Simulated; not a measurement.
# How does a perpendicular field change the gap of a stack? blue phosphorene 4 layers, AA'; 1T-PtSSe bilayer, AA; and others

A field along the normal shifts the electron levels of the layers of a stack against each other, which can narrow the gap. How much does it do so in these stacks?

How it was computed: unnamed code, plane waves with PAW datasets (the program's set soft_2), functional as listed. Cell and atoms are relaxed without field and then held; the field is the one outside the slab, along the direction from the lower to the upper layer, with a dipole correction. It raises electron energies on the upper side; 18 Å of vacuum. The vacuum step is the upper level less the lower, without field. Each gap is the smaller of those found on the symmetry path and on the k-mesh.

The runs side by side:

```tsv
stack	functional	outer atoms apart (Å)	vacuum step (eV)	gap, no field (eV)	largest field (V/Å)	gap there (eV)	mean slope (eV per V/Å)
blue phosphorene 4 layers, AA'	PBE-D3(BJ)	16.7	0.00	1.15	0.3	0.47	−2.26
H-GaAs-H chair bilayer, AA	PBE-D3(BJ)	8.7	+2.29	0.76	0.35	0.35	−1.17
H-type WSSe bilayer, 3R (AB)	PBE-D4	9.5	+1.31	1.07	0.3	0.87	−0.67
H-type MoTe2 3 layers, AA'	PBE-D3(BJ)	17.3	0.00	0.73	0.4	0.57	−0.39
puckered GeSe bilayer, AB	PBE-D3(BJ)	8.1	0.00	1.15	0.4	1.03	−0.30
puckered SnSe 3 layers, AB	PBE-D3(BJ)	14.4	0.00	0.65	0.4	0.59	−0.15
1T-PtSSe bilayer, AA	PBE-D3(BJ)	7.4	+1.10	0.35	0.3	0.31	−0.12
```

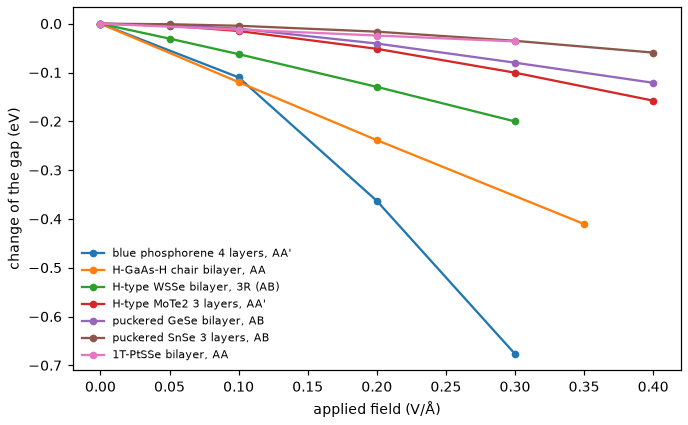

Change of the gap against field.

**Answer.** The mean slope runs from −2.26 (blue phosphorene 4 layers, AA') to −0.12 eV per V/Å (1T-PtSSe bilayer, AA). The gap changes in every stack. Unscreened, electron energies at the outer atoms would part by the field times their distance, 16.7 eV per V/Å for blue phosphorene 4 layers, AA'; its mean slope is 13 % of that, as the stack screens the field and band edges need not sit on the outer layers.

Caveats: The change need not be linear, and the largest fields differ between rows. Functionals are mixed. Spin-orbit coupling is left out; slopes are formed before rounding. Magnetic stacks, RPBE runs, gaps under 0.3 eV, affinities under 2.5 eV (where a strong field can spill charge into the vacuum) and elements from Hg on are not in this series. A stack with a vacuum step answers the two signs of the field differently. The table is a selection: not every member that was run is listed.

Wall times in the study that this comes from, which may hold more runs than are used here, on shared hosts:

| run | level | formula | atoms | k-mesh | cutoff | hardware | runs | wall time |
| --- | --- | --- | --- | --- | --- | --- | --- | --- |
| cell relaxation | PBE-D3(BJ) | P | 8 | 12×12×1 | 420 eV | 2 threads of Arm Neoverse N1 | 1 | 5.5 min |
| SCF, bands and DOS | PBE-D3(BJ) | P | 8 | 18×18×1 | 420 eV | 2 threads of Arm Neoverse N1 | 1 | 57 s |
| SCF and bands | PBE-D3(BJ) | P | 8 | 18×18×1 | 420 eV | 2 threads of Arm Neoverse N1 | 4 | 56 to 57 s each |
| cell relaxation | PBE-D3(BJ) | GaAsH2; Te2Mo | 8 to 9 | 12×12×1 | 420 eV | 4 threads of Arm Neoverse V2 | 2 | 2 to 5.1 min each |
| SCF, bands and DOS | PBE-D3(BJ) | GaAsH2; Te2Mo | 8 to 9 | 12×12×1 to 18×18×1 | 420 eV | 4 threads of Arm Neoverse V2 | 3 | 39 to 73 s each |
| SCF and bands | PBE-D3(BJ) | GaAsH2; Te2Mo | 8 to 9 | 12×12×1 to 18×18×1 | 420 eV | 4 threads of Arm Neoverse V2 | 14 | 15 to 85 s each |
| relaxation of atoms | PBE-D3(BJ) | GaAsH2 | 8 | 12×12×1 | 420 eV | 4 threads of Arm Neoverse V2 | 2 | 20 to 22 s each |
| SCF and bands | PBE, spin-orbit | GaAsH2 | 8 | 12×12×1 | 420 eV | 4 threads of Arm Neoverse V2 | 2 | 97 s each |
| cell relaxation | PBE-D4 | WSeS | 6 | 12×12×1 | 420 eV | 4 threads of Arm Neoverse V1 | 1 | 1.7 min |
| SCF, bands and DOS | PBE-D4 | WSeS | 6 | 18×18×1 | 420 eV | 4 threads of Arm Neoverse V1 | 2 | 36 to 39 s each |
| SCF and bands | PBE-D4 | WSeS | 6 | 18×18×1 | 420 eV | 4 threads of Arm Neoverse V1 | 4 | 25 to 26 s each |
| SCF | LDA | WSeS | 6 | 6×6×1 | 420 eV | 4 threads of Arm Neoverse V1 | 2 | 3.7 s each |
| SCF | PBE | WSeS | 6 | 6×6×1 | 420 eV | 4 threads of Arm Neoverse V1 | 2 | 3.6 s each |
| SCF | r2SCAN | WSeS | 6 | 6×6×1 | 500 eV | 4 threads of Arm Neoverse V1 | 2 | 8.3 to 9.1 s each |
| SCF | HSE06 | WSeS | 6 | 6×6×1 | 420 eV | 4 threads of Arm Neoverse V1 | 2 | 43 s each |
| cell relaxation | PBE-D3(BJ) | GeSe; SnSe | 8 to 12 | 8×8×1 | 420 eV | 4 threads of Arm Neoverse V1 | 2 | 6.7 to 19 min each |
| SCF, bands and DOS | PBE-D3(BJ) | GeSe; SnSe | 8 to 12 | 10×10×1 to 10×12×1 | 420 eV | 4 threads of Arm Neoverse V1 | 2 | 98 s to 3.8 min each |
| SCF and bands | PBE-D3(BJ) | GeSe; SnSe | 8 to 12 | 10×10×1 to 10×12×1 | 420 eV | 4 threads of Arm Neoverse V1 | 20 | 1.7 to 4.5 min each |
| cell relaxation | PBE-D3(BJ) | PtSeS | 6 | 12×12×1 | 420 eV | 4 threads of Intel Xeon at 2.50GHz (Skylake/Cascade Lake) | 1 | 4 min |
| SCF, bands and DOS | PBE-D3(BJ) | PtSeS | 6 | 18×18×1 | 420 eV | 4 threads of Intel Xeon at 2.50GHz (Skylake/Cascade Lake) | 1 | 51 s |
| SCF and bands | PBE-D3(BJ) | PtSeS | 6 | 18×18×1 | 420 eV | 4 threads of Intel Xeon at 2.50GHz (Skylake/Cascade Lake) | 4 | 48 to 52 s each |

[Logs are printed without paths, hosts, clocks, repeated set-up lines and the standing remarks that a program may print on its own settings, such as how far it seeks lower states.]
